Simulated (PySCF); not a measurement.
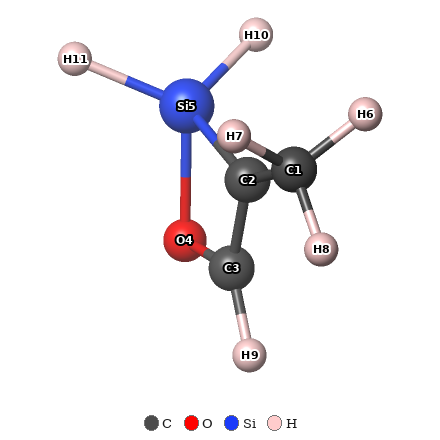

C₃H₆OSi, SMILES CC1=CO[SiH2]1. Vertical core-electron binding energies by ΔSCF (SCAN, pcX-1 on the ionised atom, pcseg-1 elsewhere, spin-free X2C; PySCF, at a PBE0-D3(BJ)/def2-SVP geometry (no frequency check)), gas phase, against the vacuum level. One atom of each kind was ionised; within a panel, areas follow the number of like atoms and 2j + 1 (2p levels are split by first-order spin-orbit coupling, an approximation), each panel is scaled alone, Gaussians of 0.6 eV full width. Only the regions named are shown.

> Predict the C 1s, Si 2p and O 1s photoelectron lines.

| level | atoms | binding energy (eV) |
| --- | --- | --- |
| C 1s | C3 | 292.0 |
| C 1s | C1 | 291.0 |
| C 1s | C2 | 289.8 |
| Si 2p1/2 | Si5 | 108.5 |
| Si 2p3/2 | Si5 | 107.8 |
| O 1s | O4 | 538.1 |

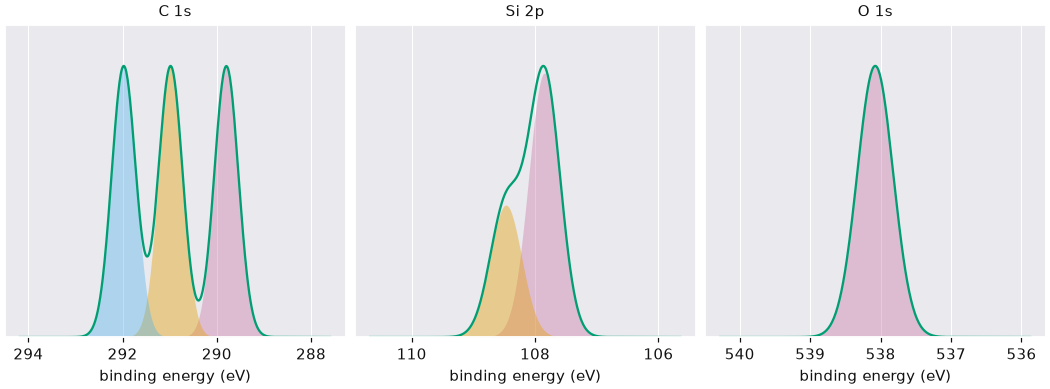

Timing: the PySCF run behind this (11 atoms in its input) needed 27 s of wall time on one thread of Arm Neoverse V1, with a peak memory of 0.53 GiB. The host was shared with other jobs, which can slow a run.
